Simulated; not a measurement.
# How settings change the result for 60-degree dislocation dipole in a C-Si solid solution (shuffle set) (144 atoms), part 3 of 3

One fixed geometry of 60-degree dislocation dipole in a C-Si solid solution (shuffle set) (144 atoms) is solved on a ladder of settings. A setting counts as converged where the r.m.s. difference of forces stays under 1 % of the r.m.s. force.

Kohn-Sham DFT, PBE, PAW (set soft_2), plane waves.

The cell: 112 C and 32 Si. The cell is under 6 Å thick along one periodic direction. The host structure and its lattice constant were typed by rule, without a check against the phase diagram.

So far. Step 6 (Cutoff 300 eV): Forces differ from the reference by 44 meV/Å r.m.s., 4.4 % of their size, over a tolerance of 1 %; the energy by +97 meV/atom and the pressure by -0.66 GPa. The setting is coarser than the default on purpose. Step 7 (Another try, on a changed input): The fault in the input: a grid far too coarse (support_functions.accuracy = "medium" and support_functions.spacing = 0.6). The fix is to leave the spacing at the level's default.

### 9. The reference in detail (continued)

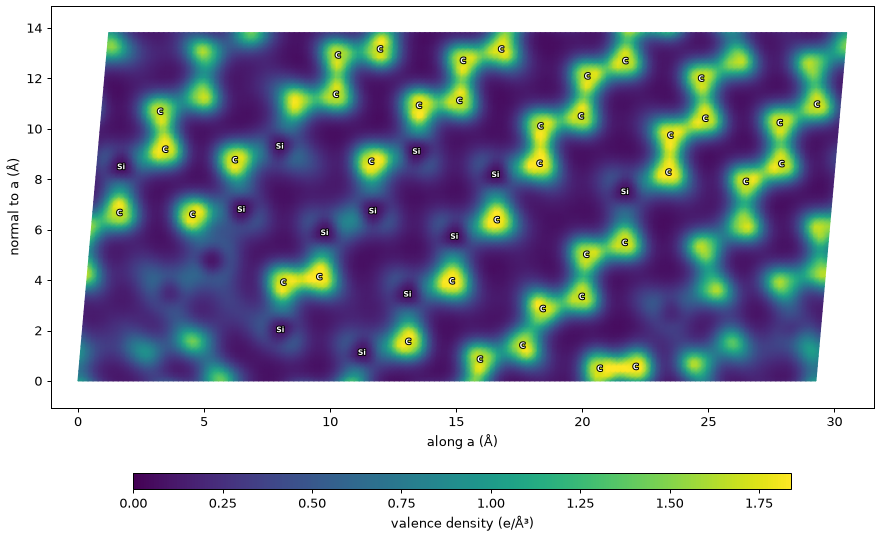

Valence density in the ab plane at fractional z = 0.142, with atoms of C and Si within 0.2 Å of it. It is the smooth field of the valence electrons, not physical close to the nuclei. The map starts off the cell's origin, so that atoms lie inside it.

Mean Löwdin charges: C -0.20, Si +0.83 e (they miss 0.71 % of the electrons, so they add up to more than the cell's charge). Within 0.4 eV of the Fermi level the largest share is C p (52 % of the projected weight).

### 10. Local order

Bonds and neighbours are counted at the geometry of the runs.

Density 3.28 g/cm³, 7.896 Å³ an atom.

Pair distribution functions g(r), in bins of 0.2 Å:

| r (Å) | total | C-C | C-Si | Si-Si |
| --- | --- | --- | --- | --- |
| 1.40 | 0.25 | 0.41 | 0.00 | 0.00 |
| 1.60 | 2.40 | 3.97 | 0.00 | 0.00 |
| 1.80 | 1.12 | 0.35 | 2.64 | 0.00 |
| 2.00 | 0.35 | 0.00 | 0.96 | 0.41 |
| 2.20 | 0.15 | 0.04 | 0.14 | 1.50 |
| 2.40 | 0.32 | 0.48 | 0.00 | 0.62 |
| 2.60 | 1.56 | 1.94 | 1.11 | 0.13 |
| 2.80 | 1.99 | 2.13 | 1.53 | 3.54 |
| 3.00 | 1.27 | 1.14 | 1.14 | 3.85 |
| 3.20 | 1.50 | 1.79 | 1.08 | 0.93 |
| 3.40 | 1.05 | 0.88 | 1.39 | 0.69 |
| 3.60 | 0.53 | 0.43 | 0.66 | 0.95 |
| 3.80 | 0.57 | 0.62 | 0.46 | 0.66 |
| 4.00 | 0.79 | 0.90 | 0.63 | 0.54 |
| 4.20 | 0.77 | 0.81 | 0.71 | 0.85 |
| 4.40 | 0.97 | 0.99 | 0.95 | 0.96 |
| 4.60 | 1.00 | 1.00 | 1.01 | 0.97 |
| 4.80 | 1.38 | 1.46 | 1.27 | 0.99 |
| 5.00 | 1.29 | 1.19 | 1.38 | 1.84 |
| 5.20 | 1.04 | 1.09 | 0.90 | 1.24 |
| 5.40 | 0.91 | 0.92 | 0.94 | 0.66 |
| 5.60 | 1.07 | 1.14 | 0.88 | 1.55 |
| 5.80 | 0.97 | 1.01 | 0.87 | 1.15 |
| 6.00 | 1.04 | 1.03 | 1.07 | 0.91 |
| 6.20 | 0.95 | 0.94 | 0.99 | 0.88 |
| 6.40 | 0.92 | 0.93 | 0.91 | 0.93 |
| 6.60 | 0.81 | 0.83 | 0.76 | 1.08 |
| 6.80 | 0.82 | 0.85 | 0.75 | 0.94 |

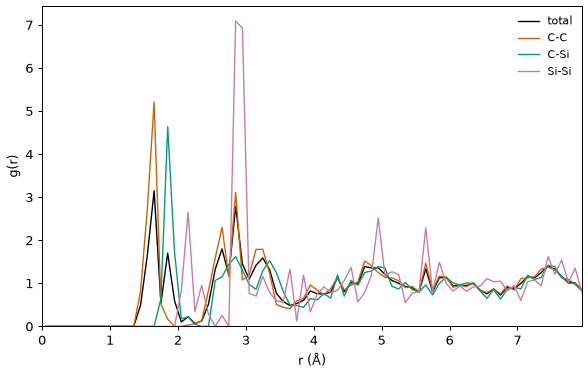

Pair distribution functions.

A closer look about Si39, which bears the longest force: 17 atoms, nearest first, numbered in the order of the input, with positions taken from that point.

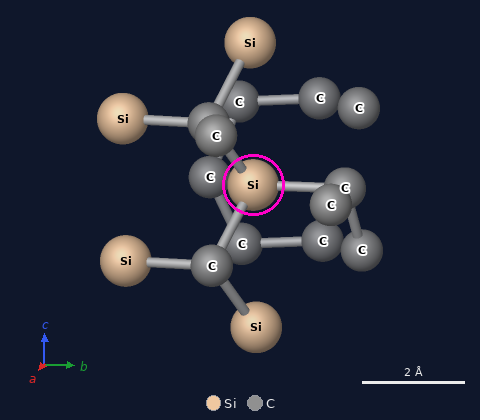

The atoms of the table, within 3.1 Å (arrows a, b, c point along x, y, z); some may hide others; the central atom is ringed.

| atom | x | y | z | distance (Å) | Löwdin charge (e) | Fx | Fy | Fz (eV/Å) |
| --- | --- | --- | --- | --- | --- | --- | --- | --- |
| Si39 | 0.00 | 0.00 | 0.00 | 0.00 | 0.89 | 3.17 | -3.13 | -0.51 |
| C40 | 0.23 | 1.83 | 0.03 | 1.84 | -0.28 | -1.23 | -1.88 | 0.08 |
| C26 | 1.22 | -0.81 | 1.32 | 1.97 | -0.63 | -2.44 | 0.17 | 0.05 |
| C26 | 1.22 | -0.67 | -1.50 | 2.04 | -0.63 | -2.44 | 0.17 | 0.05 |
| C38 | -1.91 | -1.02 | -0.08 | 2.16 | -0.15 | 0.43 | -0.12 | -0.03 |
| C53 | -0.71 | 2.13 | -1.29 | 2.58 | 0.02 | 0.80 | 1.58 | 0.85 |
| C53 | -0.71 | 1.98 | 1.52 | 2.60 | 0.02 | 0.80 | 1.58 | 0.85 |
| C41 | 2.09 | 1.72 | -0.11 | 2.71 | 0.02 | 1.87 | 0.33 | -0.39 |
| Si39 | 0.00 | 0.14 | -2.81 | 2.82 | 0.89 | 3.17 | -3.13 | -0.51 |
| Si39 | 0.00 | -0.14 | 2.81 | 2.82 | 0.89 | 3.17 | -3.13 | -0.51 |
| Si25 | 0.56 | -2.57 | 1.27 | 2.92 | 0.54 | -0.93 | 2.07 | -0.18 |
| Si25 | 0.56 | -2.42 | -1.54 | 2.93 | 0.54 | -0.93 | 2.07 | -0.18 |
| C52 | -2.35 | 1.21 | -1.30 | 2.94 | -0.03 | -1.08 | -1.90 | -0.65 |
| C51 | -2.56 | -0.54 | 1.36 | 2.95 | 0.01 | -0.19 | 0.48 | 0.26 |
| C51 | -2.56 | -0.40 | -1.45 | 2.97 | 0.01 | -0.19 | 0.48 | 0.26 |
| C52 | -2.35 | 1.07 | 1.51 | 2.99 | -0.03 | -1.08 | -1.90 | -0.65 |
| C27 | 2.77 | -0.54 | 1.24 | 3.09 | 0.05 | 0.18 | 0.87 | -0.11 |

### 11. Summary of results

```
free energy per atom        : -335.7253 eV/atom
density                     : 3.277 g/cm³
pressure                    : -2.29 GPa
r.m.s. force component      : 1.002 eV/Å
wall time of the 6 DFT runs : 38 min
```

In words: No finished run tests a higher cutoff or a denser k-mesh on its own, so convergence there is open, and in a cell without a clear gap sampling can be the largest error. Of the numerical variants, support functions low (0.11 %) stays within 1 % of the reference; cutoff 300 eV (4.4 %) and cutoff 200 eV (41 %) lie over 1 %. The change to functional LDA moves the forces by 63 meV/Å r.m.s. (6.3 %). Differences between support functions and plane waves include what basis error the plane-wave run still has.

7 levels are partly filled, by over 2 % (on the run's k-points): at this level the cell shows no clear gap. Levels of broken or missing bonds inside a gap of the host would look the same.

**Limits.** The geometry was minimised with a classical potential and isn't relaxed at this level: its force components are 1.0 eV/Å r.m.s. The stress is far from hydrostatic: its diagonal is 5.7, 5.0, -17.6 GPa, compression counted positive. The pressure of -2.3 GPa belongs to a cell and atoms that aren't relaxed at this level.

Wall times in the study that this comes from, which may hold more runs than are used here (Si2C7, 144 atoms, k-mesh 1×1×5), all on 4 threads of Arm Neoverse N1, shared host:

| run | level | cutoff | wall time |
| --- | --- | --- | --- |
| SCF and DOS | PBE | 420 eV | 8.8 min |
| SCF and DOS | LDA | 420 eV | 8.2 min |
| SCF and DOS (altered settings) | PBE | 200 eV | 2.9 min |
| SCF | PBE, low-accuracy support functions | 420 eV | 9.5 min |
| SCF and DOS (altered settings) | PBE | 300 eV | 3.9 min |
| SCF (altered settings) | PBE, medium-accuracy support functions | 420 eV | 4.5 min |

[Logs are printed without paths, hosts, clocks, repeated set-up lines and the standing remarks that a program may print on its own settings, such as how far it seeks lower states.]

[Hosts, paths, dates, database ids (printed as entryN), source tags and the programs' standing remarks are cut or masked in the printed files.]
